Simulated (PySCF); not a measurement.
## Electronic structure of C₆H₁₄OSi in real space

```xyz
22

Si   -2.3131    0.0118    0.6184
C    -1.0626    0.4406   -0.7646
C    -0.2835   -0.7712   -1.2750
C     0.6478   -1.4060   -0.2428
C     1.8338   -0.5120    0.1213
C     1.5230    0.5466    1.1866
O     0.2874    1.2153    1.0762
C    -0.1436    1.5355   -0.2306
H    -3.2464   -0.9656    0.0408
H    -1.7253   -0.5727    1.8190
H    -3.0342    1.2365    0.9651
H    -1.6127    0.8535   -1.6182
H     0.3139   -0.4783   -2.1464
H    -0.9987   -1.5265   -1.6116
H     0.0880   -1.6584    0.6583
H     1.0357   -2.3371   -0.6646
H     2.2060   -0.0307   -0.7865
H     2.6483   -1.1233    0.5167
H     2.3408    1.2870    1.1880
H     1.4879    0.0785    2.1752
H     0.7075    1.7282   -0.8956
H    -0.7103    2.4676   -0.1308
```

Geometry: GFN2-xTB.

All numbers below come from PySCF, KT2/pcSseg-1, SCF density, in a dimethylsulfoxide solvent model, non-relativistic.

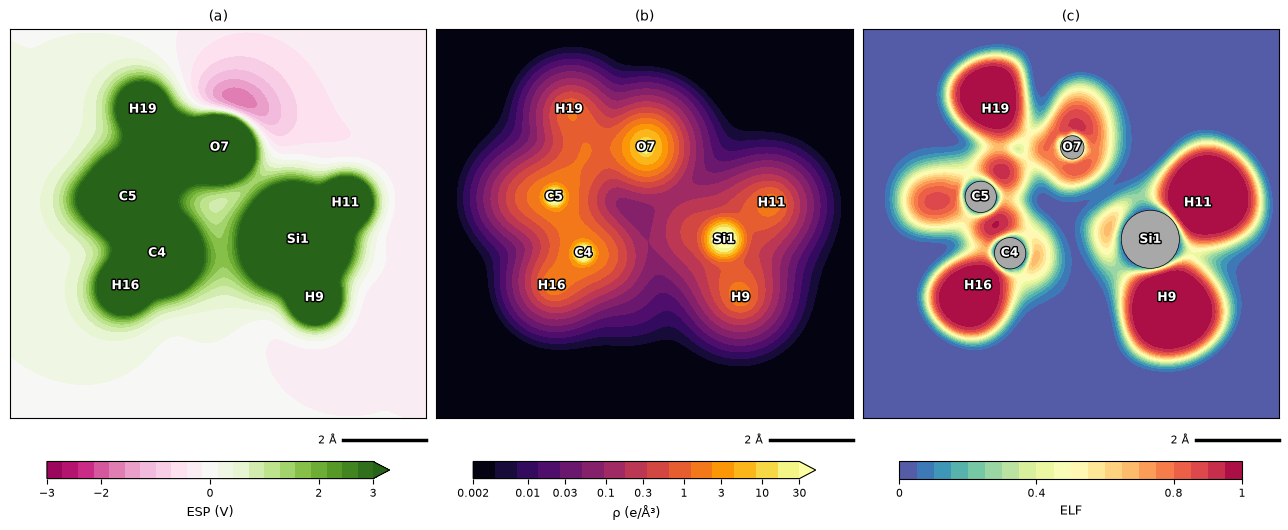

Figure 1. (a) electrostatic potential; (b) electron density; (c) electron localisation function on the plane of atoms C5, C4 and H16. Grey discs cover the atomic cores in the ELF map.

**What do the fields say about this system?**

Atoms in the plane: Si, C, O and H. C–C (1.53 Å): ρ is about 1.6 e/Å³ halfway; the ELF peaks at about 0.95 between the atoms (a covalent bond). C–H (1.09 Å): the density is about 2 e/Å³ at the midpoint; the ELF climbs to about 1 towards the hydrogen, as it does in any bond to H; a covalent bond by its length. Si–H (1.47 Å): the density is about 0.78 e/Å³ at the midpoint; the ELF climbs to about 1 towards the hydrogen. The ELF also peaks beside O7, away from the bonds: lone-pair regions. In this plane, outside the dense part of the molecule, the potential is most negative (−1.8 V) near O7.

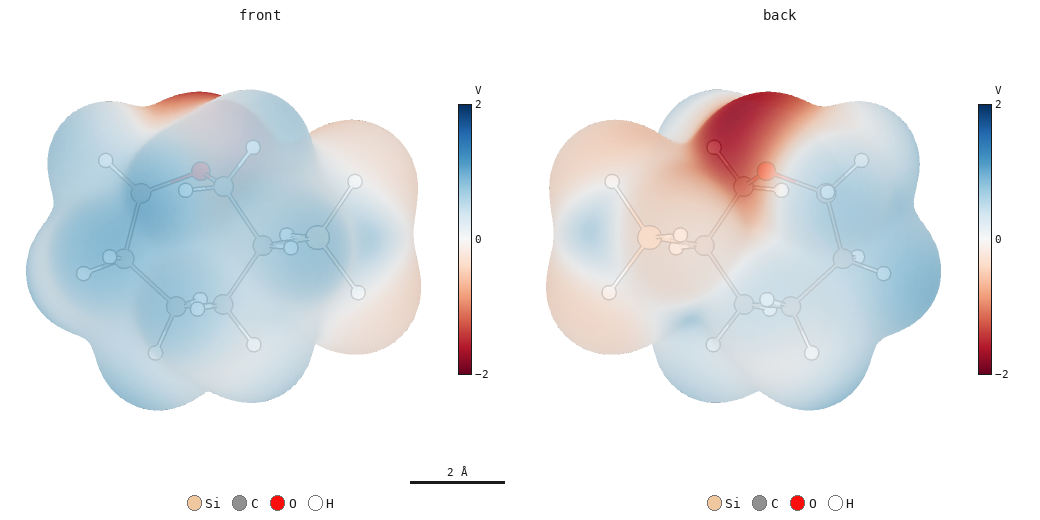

Figure 2. The electrostatic potential painted on the density surface at 0.002 e/bohr³, seen from the front and from behind; the colour scale runs from red (negative) to blue (positive).

**Where is the surface potential most negative and most positive?**

The most negative region (about −1.6 V, or −37 kcal/mol for a unit charge) lies over O7, the most positive (about +0.9 V, or +21 kcal/mol for a unit charge) over H17 and H21. O7 is a likely acceptor of a hydrogen bond.

**How polar is the molecule by this calculation?**

Its dipole moment is 2.60 D.

Time and hardware: the KT2/pcSseg-1 NMR shielding run behind this (22 atoms in its input) took 43 s of wall time on one thread of AMD EPYC 7B13, with a peak memory of 0.98 GiB. The host was shared with other jobs.
